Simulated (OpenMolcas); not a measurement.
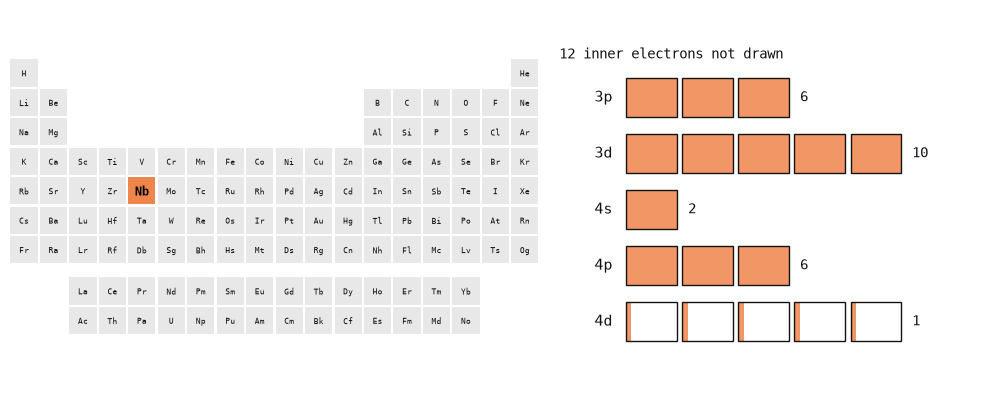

Left, the place of niobium in the periodic table; right, the outer shells of the leading configuration of the lowest level: a box for each of the 2l + 1 orbitals, shaded by the share of the shell that is filled, with the electron count at the right.

Run report: Nb⁴⁺ complex, multiconfigurational calculation

System: Nb⁴⁺ with 6 ligands (OH; octahedron, 2.01 Å), neutralised by 6 outer point charges of +0.33 e, whose field is part of the energies.
Method: state-averaged SS-CASPT2, IPEA shift 0.25, imaginary shift 0.2 hartree, closed shells 4s 4p of the metal and the valence shells of the ligands correlated, active space 1 electron in the shell 4d, basis ANO-RCC-VTZP on the metal and ANO-RCC-VDZP on the ligands, DKH2 scalar Hamiltonian, spin-orbit coupling by RASSI with atomic mean-field integrals (OpenMolcas).

### The input
```
&GATEWAY
Coord
13

Nb 0.0 0.0 0.0
O 2.010000 0.000000 0.000000
H 2.419940 0.879119 0.000000
O 0.000000 2.010000 0.000000
H 0.000000 2.419940 0.879119
O -2.010000 0.000000 0.000000
H -2.419940 -0.879119 0.000000
O 0.000000 -2.010000 0.000000
H 0.000000 -2.419940 -0.879119
O 0.000000 0.000000 2.010000
H 0.879119 0.000000 2.419940
O 0.000000 0.000000 -2.010000
H -0.879119 0.000000 -2.419940
Basis=Nb.ANO-RCC-VTZP,H.ANO-RCC-VDZP,O.ANO-RCC-VDZP
Group=XYZ
NoMove
AngMom=0.0 0.0 0.0
AMFI
RICD
XField
3 Angstrom 0
5.210000 0.000000 0.000000 0.333333
0.000000 5.210000 0.000000 0.333333
0.000000 0.000000 5.210000 0.333333
&SEWARD
&RASSCF
FileOrb=start.orb
Symmetry=1
Spin=2
nActEl=1 0 0
Inactive=24 24
Ras2=5 0
CIRoot=5 5 1
SDav=5
CIMx=300
Iter=150 100
PrWF=0.3
OrbListing=Nothing
MaxOrb=0
LevShft=1.0
>>> COPY $Project.JobIph JOB001
&RASSI
NrOfJobIphs=1 5
1 2 3 4 5
IphNames
JOB001
EJob
SpinOrbit
DIPRint=1.0
SOCoupling=1000.0
Subsets=2
Property=9
'ANGMOM' 1 'ANGMOM' 2 'ANGMOM' 3 'MLTPL  1' 1 'MLTPL  1' 2 'MLTPL  1' 3
'AMFI' 1 'AMFI' 2 'AMFI' 3
SOProperty=3
'ANGMOM' 1 'ANGMOM' 2 'ANGMOM' 3
>>> COPY JOB001 $Project.JobIph
&CASPT2
Multistate=5 1 2 3 4 5
NoMult
Frozen=11 9
IPEA=0.25
Imaginary=0.2
MaxIter=60
WThr=0.0 0.3 0.05
PrWF=0.5
NoMix
```

The file start.orb holds starting orbitals from an earlier step. A driver script formed the levels outside the program, from RASSI's spin-orbit matrix and the CASPT2 energies (for multi-state variants, the effective Hamiltonian), averaged over the components of each term or state. The log and the time are those of the CASPT2 step.

Hardware: 1 thread of Intel Xeon (Sapphire Rapids), 16 GiB of memory available, shared host.

Command:
```bash
OMP_NUM_THREADS=1 MOLCAS_MEM=2457 MOLCAS_PROJECT=a pymolcas a.inp > a.log  # once for each step of the input, in one work folder
```

### The program's output (extracts)
```
--- CASPT2 ---
Orbital specifications:
      -----------------------

      Symmetry species                           1   2
                                                ag  au
      Frozen orbitals                           11   9
      Inactive orbitals                         13  15
      Active orbitals                            5   0
      Secondary orbitals                        64  65
      Deleted orbitals                           0   0
      Number of basis functions                 93  89
Type of calculation                        SS-CASPT2
      Fock operator                              state-specific
      IPEA shift                                 0.25
      Real shift                                 0.00
      Imaginary shift                            0.20
      The input orbitals will be transformed to quasi-canonical
Reference energy:       -4270.5398711227
      E2 (Non-variational):      -1.7007860736
      Shift correction:          -0.0068356163
      E2 (Variational):          -1.7076216899
      Total energy:           -4272.2474928125
      Residual norm:              0.0000008837
      Reference weight:           0.67368
      Contributions to the CASPT2 correlation energy
      Active & Virtual Only:         -0.0000000032
      One Inactive Excited:          -0.0764295329
      Two Inactive Excited:          -1.6243565376
Reference energy:       -4270.5398711227
      E2 (Non-variational):      -1.7007916542
      Shift correction:          -0.0068359208
      E2 (Variational):          -1.7076275750
      Total energy:           -4272.2474986976
      Residual norm:              0.0000008834
      Reference weight:           0.67367
      Contributions to the CASPT2 correlation energy
      Active & Virtual Only:         -0.0000000032
      One Inactive Excited:          -0.0764359969
      Two Inactive Excited:          -1.6243556541
::    CASPT2 Root  1     Total energy:  -4272.24749281
::    CASPT2 Root  2     Total energy:  -4272.24749870
::    CASPT2 Root  3     Total energy:  -4272.24386875
::    CASPT2 Root  4     Total energy:  -4272.11045463
::    CASPT2 Root  5     Total energy:  -4272.11044743
```

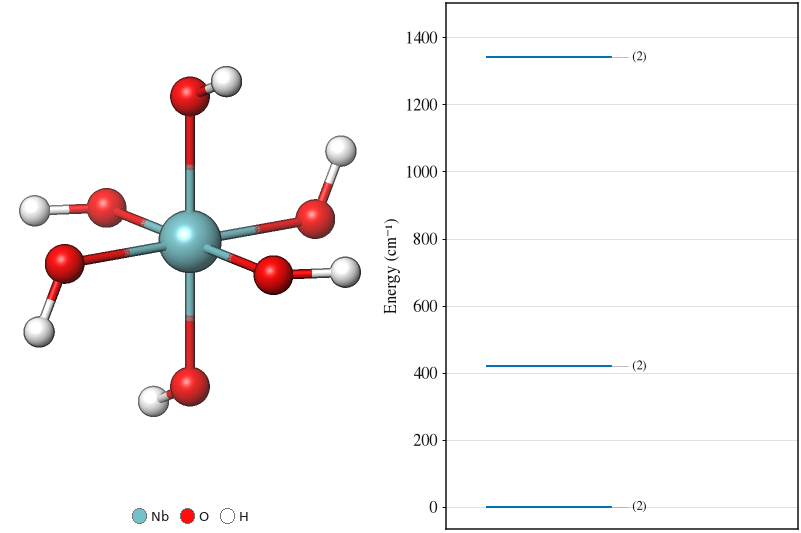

Nb⁴⁺ (4d) with 6 ligands, OH⁻, at 2.01 Å (arrangement: octahedron, Ci), neutralised by outer point charges of +0.33 e, and its levels. Labels give the representation in O, Td, D4 or D3 as the site allows (double group for half-integer spin) where it could be assigned and, in brackets, the degeneracy; spin-free states, where drawn, share the zero of the spin-orbit levels. The ground level is a Kramers doublet, 100 % from states of spin multiplicity 2. Its principal g values are all close to zero. The next level lies at 419 cm⁻¹.

### Summary

```tsv
quantity	value
outcome	converged
energy of the lowest spin-free term	−4272.24750 hartree
energy of the lowest spin-orbit level	−4272.24901 hartree
CASPT2 correlation energy	−1.7076 hartree
largest spread among components of a term	1.6 cm⁻¹
lowest reference weight	0.665
wall time	32 s
peak memory	0.4 GiB
```

### Notes

To bear in mind: orbital doublet at a regular site, Jahn-Teller distortion not allowed for; covalent bonds, ligand orbitals missing from the active space; distances are set from ionic radii, not optimised.
